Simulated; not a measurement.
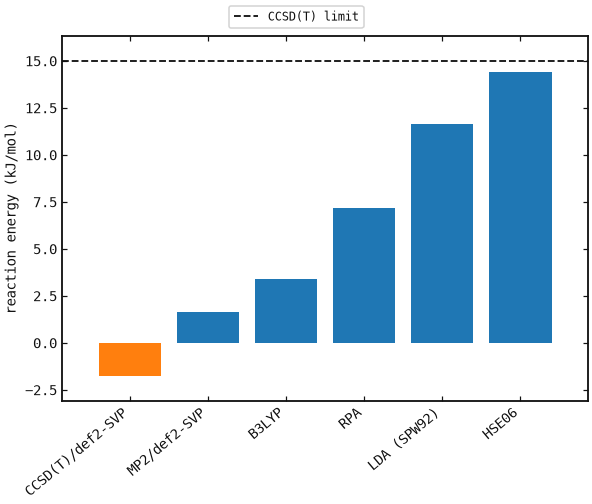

Electronic reaction energy of CH₅ClGeS ([CH3][GeH]([SH])[Cl]) + HF (F) → CH₅FGeS ([CH3][GeH]([F])[SH]) + HCl (Cl) (SMILES in brackets) at several levels (functionals in def2-TZVPP unless a basis is named), isolated molecules at PBE0-D4 triple-zeta geometries, minima by their frequencies, no zero-point or thermal terms. The line is frozen-core CCSD(T) at the basis limit (MP2 extrapolated from triple and quadruple zeta, plus CCSD(T) less MP2 in a smaller set). RPA holds a correlation term that converges slowly with the basis, so part of the distance to the limit is basis error. The distance of CCSD(T)/def2-SVP and MP2/def2-SVP to the limit includes basis error.

**What do zero-point energy and temperature add?**

Zero-point change −4.7 kJ/mol; at 298.15 K and 1 bar the CCSD(T) limit plus thermal terms gives an enthalpy of reaction of 9.5 and a free energy of 8.8 kJ/mol (harmonic PBE0-D4 modes, ideal gas).

**What range do the values span, the line included?**

From −1.7 kJ/mol (CCSD(T)/def2-SVP) to 15.0 kJ/mol (CCSD(T) limit).

Known limits of this run: no scalar relativity up to krypton; outer-core shells are correlated without core-valence functions, which makes the correlated values less sure.
